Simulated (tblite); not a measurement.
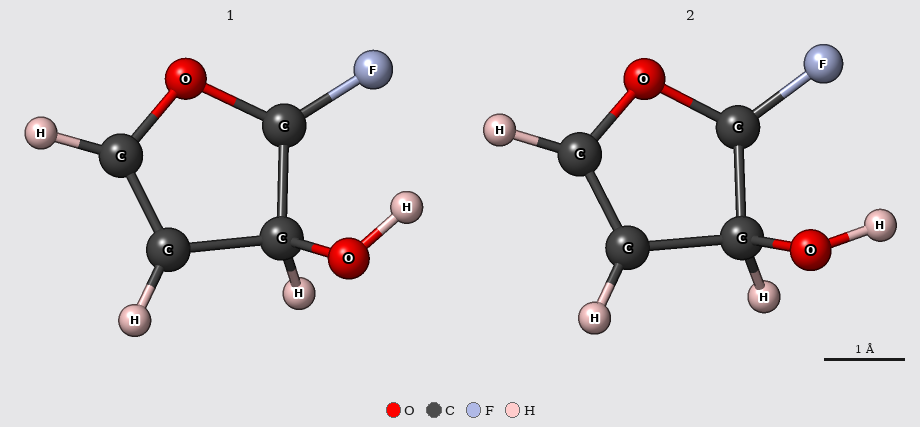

Two geometries of C$_{4}$H$_{4}$FO$_{2}$ (multiplicity 2), drawn at one scale. One is the start of a relaxation, the other its converged end. The picture is a ball-and-stick view, seen at a tilt.

These are results of GFN2-xTB geometry optimisation, gas phase in tblite, not measurements. 

**Which one is relaxed?**

Structure 2 is the relaxed one. The energy falls by 18.1 kJ/mol in 49 geometry steps. An H atom moves most after the best rigid fit: 0.31 Å. By element the largest moves are H 0.31 Å, F 0.20 Å, O 0.12 Å, C 0.12 Å. Among the contacts that change: C–O 1.390 → 1.355 Å, C–O 1.405 → 1.421 Å, H–O 0.978 → 0.964 Å, C–C 1.494 → 1.506 Å. Among the angles between lasting bonds that change: O–C–F 123.0° → 115.3°, C–C–C 101.7° → 98.4°, C–O–H 106.0° → 109.2°. Among other motions, torsion angles change about C–O by about 25°.

Timing: the GFN2-xTB geometry optimisation behind this (11 atoms in its input) took 0.16 s (wall time) on one thread of Arm Neoverse V2, with a peak memory of 0.18 GiB. The host was shared with other jobs.
